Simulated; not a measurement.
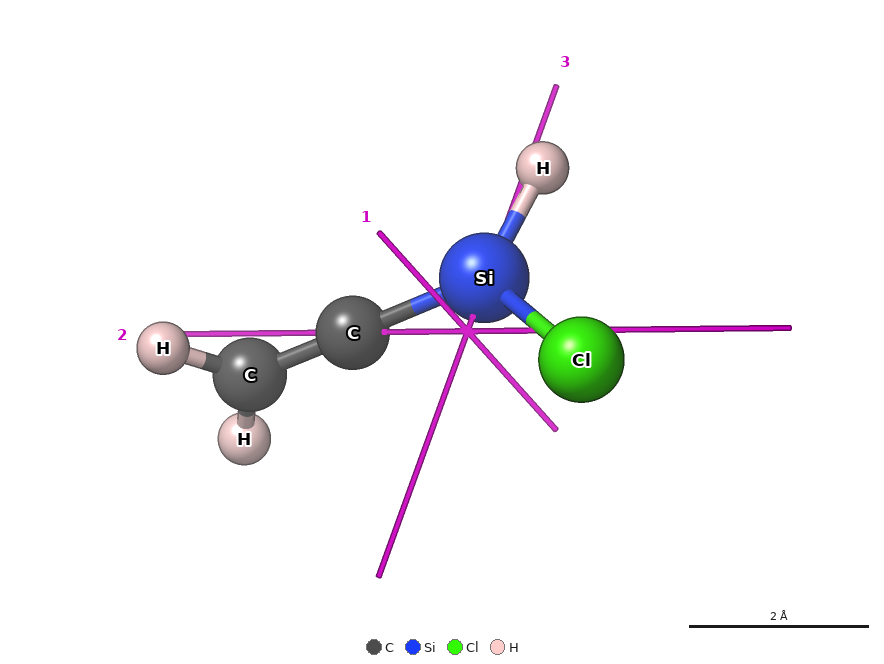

The three principal axes of inertia are drawn and numbered. Atoms fade into the background with distance from the viewer. The geometry was computed by an optimisation with PBE-D4/def2-SVP. No frequency run is at hand to confirm it as a minimum. Masses are those of the most abundant isotopes; constants are for the rigid equilibrium geometry.

Q: Which line is the a axis (least moment of inertia), which b and which c?

A: a is line 2, b is line 3, c is line 1; the moments are 31.2, 248, 275 u Å².

Q: What kind of rotor is it, and what are its rotational constants in GHz?

A: An asymmetric top (Cs): A = 16.2, B = 2.04, C = 1.84 GHz. Ray's parameter κ is −0.97, close to the prolate limit.

Cost: the calculation behind this (7 atoms in its input) took 6 s on 2 threads of AMD EPYC 9R45. The host was shared with other jobs. The program was a development build.
